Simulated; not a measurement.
C2H10O2Si2: several calculations on one system

**1. Relaxation**

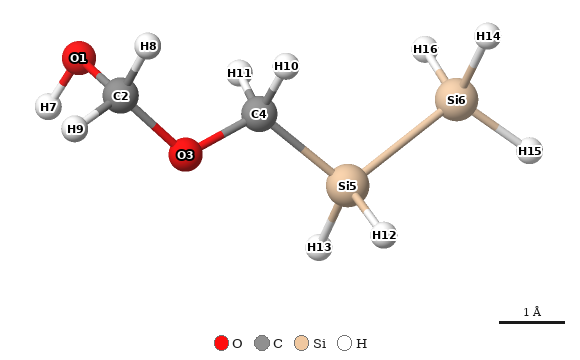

C2H10O2Si2, before the relaxation. Style: ball-and-stick. Shown at a tilt.

The run was meant to prepare an end point of a later path (torsion) calculation, from a guessed geometry; whether the relaxed structure still is that end point isn't judged here.

These are results of RKS B3LYP/6-31G* in the program, not measurements.

Input file:
```yaml
crystal:
  periodic: [false, false, false]
  atoms:
    - { symbol: O, position_ang: [0.1735, -2.9816, -1.0549] }
    - { symbol: C, position_ang: [1.3034, -2.2159, -0.7964] }
    - { symbol: O, position_ang: [1.0632, -0.8273, -1.0295] }
    - { symbol: C, position_ang: [0.3176, -0.2314, -0.0221] }
    - { symbol: Si, position_ang: [-0.1001, 1.5822, -0.2517] }
    - { symbol: Si, position_ang: [-1.5002, 2.2432, 1.4857] }
    - { symbol: H, position_ang: [0.0488, -2.8881, -2.0279] }
    - { symbol: H, position_ang: [1.6651, -2.3852, 0.228] }
    - { symbol: H, position_ang: [2.1023, -2.5427, -1.4251] }
    - { symbol: H, position_ang: [0.7116, -0.3907, 0.9862] }
    - { symbol: H, position_ang: [-0.7264, -0.771, -0.0013] }
    - { symbol: H, position_ang: [1.1847, 2.3812, -0.1583] }
    - { symbol: H, position_ang: [-0.8051, 1.8819, -1.5636] }
    - { symbol: H, position_ang: [-0.8775, 1.9668, 2.8156] }
    - { symbol: H, position_ang: [-1.8182, 3.6634, 1.41] }
    - { symbol: H, position_ang: [-2.7655, 1.4926, 1.4495] }
basis:
  gaussian: { orbitals: "6-31G*" }
hamiltonian:
  xc: b3lyp
relax:
  f_tol: 0.015
  max_steps: 40
output:
  orbitals: {}
```

Run as
```bash
dft run input.yaml --threads 2 --pin off --max-ram 3072MiB --backend cpu --events-out ev --progress --plain --runs-dir out
```

### What does the optimiser find from here?

H9 moves most after the best rigid fit: 0.30 Å. Largest moves by element: H 0.30 Å, C 0.22 Å, O 0.13 Å, Si 0.13 Å. Among the contacts that change: C4–H11 1.175 → 1.099 Å, O3–C4 1.388 → 1.432 Å, C4–Si5 1.875 → 1.908 Å, Si6–H15 1.457 → 1.490 Å. Bond angles that change, for instance: O3–C4–Si5 116.5° → 107.5°, Si5–C4–H11 104.4° → 111.0°, O1–C2–H8 110.9° → 105.2°. After 9 geometry steps the energy has fallen by 7.76 kcal/mol. The largest force component goes from 3.1 to 0.0081 eV/Å.

History of the run:

| step | E − E(0), kcal/mol | largest force component, eV/Å |
| --- | --- | --- |
| 0 | 0.00 | 3.1443 |
| 1 | -6.17 | 1.0322 |
| 2 | -6.33 | 0.7180 |
| 3 | -7.46 | 0.2832 |
| 4 | -7.58 | 0.3818 |
| 5 | -7.71 | 0.0534 |
| 6 | -7.74 | 0.0312 |
| 7 | -7.75 | 0.0403 |
| 8 | -7.76 | 0.0208 |
| 9 | -7.76 | 0.0081 |

The structure at the end:

```xyz
16

O     0.2656   -2.9954   -1.1494
C     1.3835   -2.1841   -0.8862
O     1.1007   -0.8064   -0.9270
C     0.2174   -0.3682    0.1119
Si   -0.1247    1.4873   -0.1696
Si   -1.5413    2.3591    1.4972
H    -0.0275   -2.7943   -2.0535
H     1.7316   -2.4873    0.1104
H     2.1822   -2.3290   -1.6248
H     0.6796   -0.5343    1.0997
H    -0.7161   -0.9473    0.0931
H     1.1654    2.2315   -0.1658
H    -0.7577    1.6687   -1.5061
H    -0.9424    2.1951    2.8522
H    -1.7764    3.8122    1.2682
H    -2.8627    1.6699    1.4937
```

The end point in the same view:

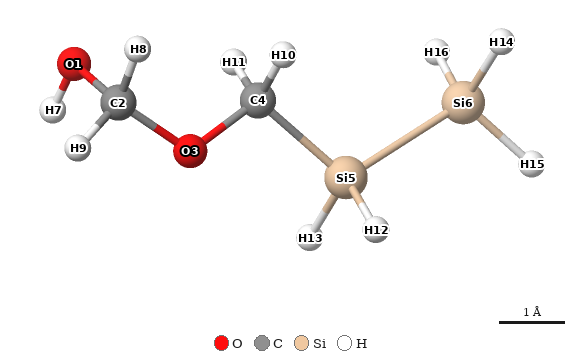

**2. Relaxation**

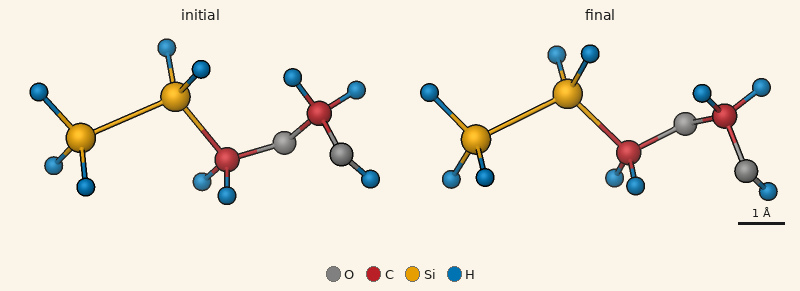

The structure of C$_{2}$H$_{10}$O$_{2}$Si$_{2}$ before (left) and after (right) a relaxation, at one scale.

A ball-and-stick model, seen face on.

The run was meant to prepare an end point of a later path (torsion) calculation, from a guessed geometry; whether the relaxed structure still is that end point isn't judged here.

Level of theory: RKS B3LYP/6-31G*.

Input
```yaml
crystal:
  periodic: [false, false, false]
  atoms:
    - { symbol: O, position_ang: [0.1735, -2.9816, -1.0549] }
    - { symbol: C, position_ang: [1.3034, -2.2159, -0.7964] }
    - { symbol: O, position_ang: [1.0632, -0.8273, -1.0295] }
    - { symbol: C, position_ang: [0.3176, -0.2314, -0.0221] }
    - { symbol: Si, position_ang: [1.07784, -0.22999, 1.69207] }
    - { symbol: Si, position_ang: [-0.30404, 0.99098, 3.11173] }
    - { symbol: H, position_ang: [0.0488, -2.8881, -2.0279] }
    - { symbol: H, position_ang: [1.6651, -2.3852, 0.228] }
    - { symbol: H, position_ang: [2.1023, -2.5427, -1.4251] }
    - { symbol: H, position_ang: [-0.71866, -0.57756, 0.03816] }
    - { symbol: H, position_ang: [0.21516, 0.90681, -0.29689] }
    - { symbol: H, position_ang: [1.12817, -1.66061, 2.19069] }
    - { symbol: H, position_ang: [2.46512, 0.38725, 1.74089] }
    - { symbol: H, position_ang: [-1.69645, 0.4488, 3.10741] }
    - { symbol: H, position_ang: [0.19107, 0.98346, 4.48236] }
    - { symbol: H, position_ang: [-0.39673, 2.39191, 2.67071] }
basis:
  gaussian: { orbitals: "6-31G*" }
hamiltonian:
  xc: b3lyp
relax:
  f_tol: 0.015
  max_steps: 40
```

Run as
```bash
dft run input.yaml --threads 2 --pin off --max-ram 3072MiB --backend cpu --events-out ev --progress --plain --runs-dir out
```

### What changed between the two?

Over 13 accepted moves (14 points after the start) the energy falls by 9.30 kcal/mol. Largest force component: 3 eV/Å at the start, 0.01 eV/Å at the end. The line search rejected the trial step at point 13 of the run, counted from 0. The forces were under the threshold at step 11 (counted from 0), but the run went on from there. The atom that moves furthest after the best rigid fit is H8 (0.65 Å). By element the largest moves are H 0.65 Å, O 0.45 Å, Si 0.22 Å, C 0.21 Å. Some distances before and after: C4–H11 1.175 → 1.096 Å, O3–C4 1.388 → 1.440 Å, C4–Si5 1.875 → 1.918 Å, Si6–H15 1.457 → 1.490 Å. Bond angles that change, for instance: O1–C2–H8 110.9° → 105.1°, O3–C4–Si5 116.5° → 111.3°, H8–C2–H9 104.8° → 109.9°. Among other motions, groups turn about O3–C4 by about 30°.

**3. Path**

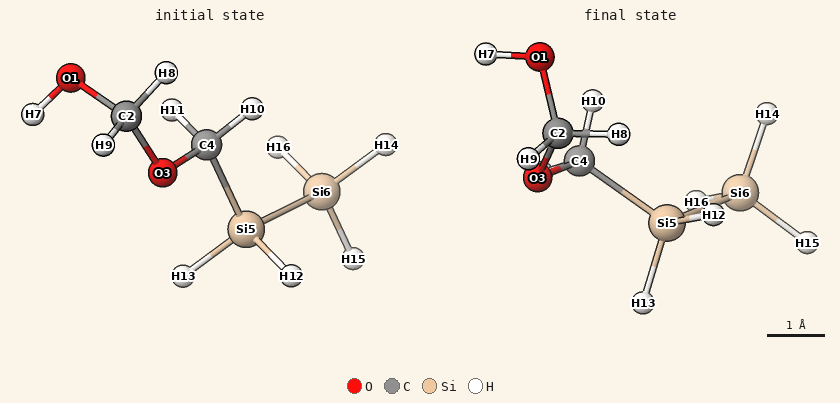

The two relaxed end points of a path for C₂H₁₀O₂Si₂. Style: ball-and-stick. Shown from a free direction.

Level of theory: RKS B3LYP/6-31G*.

Run with 7 movable images; climbing image; force threshold 0.03 eV/Å; iteration limit 40.

Start:
```xyz
16

O     0.2654   -2.9945   -1.1518
C     1.3834   -2.1840   -0.8865
O     1.1013   -0.8062   -0.9264
C     0.2171   -0.3685    0.1119
Si   -0.1237    1.4875   -0.1684
Si   -1.5418    2.3586    1.4975
H    -0.0266   -2.7924   -2.0560
H     1.7301   -2.4884    0.1102
H     2.1829   -2.3288   -1.6242
H     0.6780   -0.5356    1.1000
H    -0.7167   -0.9470    0.0915
H     1.1668    2.2310   -0.1625
H    -0.7550    1.6704   -1.5055
H    -0.9446    2.1931    2.8530
H    -1.7758    3.8121    1.2695
H    -2.8636    1.6702    1.4918
```

End:
```xyz
16

O     1.2712   -2.8429   -0.1272
C     1.4565   -1.7317   -0.9708
O     0.2480   -1.1694   -1.4210
C    -0.5391   -0.5644   -0.3780
Si   -0.1277    1.2994   -0.1857
Si   -1.3093    2.2943    1.5920
H     0.7886   -3.5123   -0.6397
H     2.0451   -1.0193   -0.3794
H     1.9994   -1.9941   -1.8871
H    -0.4179   -1.1220    0.5592
H    -1.5868   -0.6746   -0.6801
H     1.3364    1.4637    0.0451
H    -0.4582    1.9951   -1.4610
H    -0.9702    1.6420    2.8885
H    -0.9777    3.7426    1.7005
H    -2.7809    2.1709    1.3889
```

What barrier does the band find between them, and by what path?

Answer. The highest point, image 5, lies 6.3 kJ/mol above the start and 2.2 kJ/mol above the end; the end is at +4.1 kJ/mol relative to the start. The motion is a rotation about the O3–C4 bond by about 95°. No bond forms or breaks between the ends. The band is converged. At the top, the vibrational analysis gives one imaginary mode (63i cm⁻¹), as a transition state must have.

Energies of the converged images:

```csv
image,path (Å),E (kJ/mol)
0,0.00,0.0
1,0.55,0.5
2,1.10,1.8
3,1.65,3.7
4,2.20,5.5
5,2.75,6.3
6,3.23,5.7
7,3.72,4.6
8,4.20,4.1
```

The geometry at the top of the path:

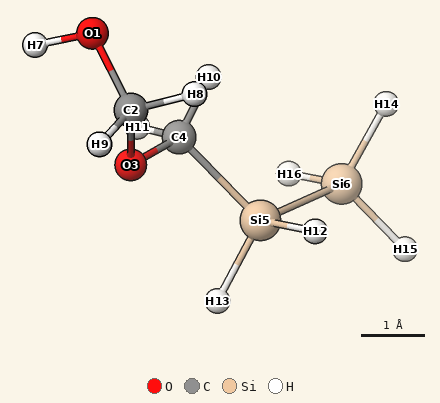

Cost: 4.5 min on 2 threads of Arm Neoverse V2, with other jobs on the host, peak memory 0.32 GiB.
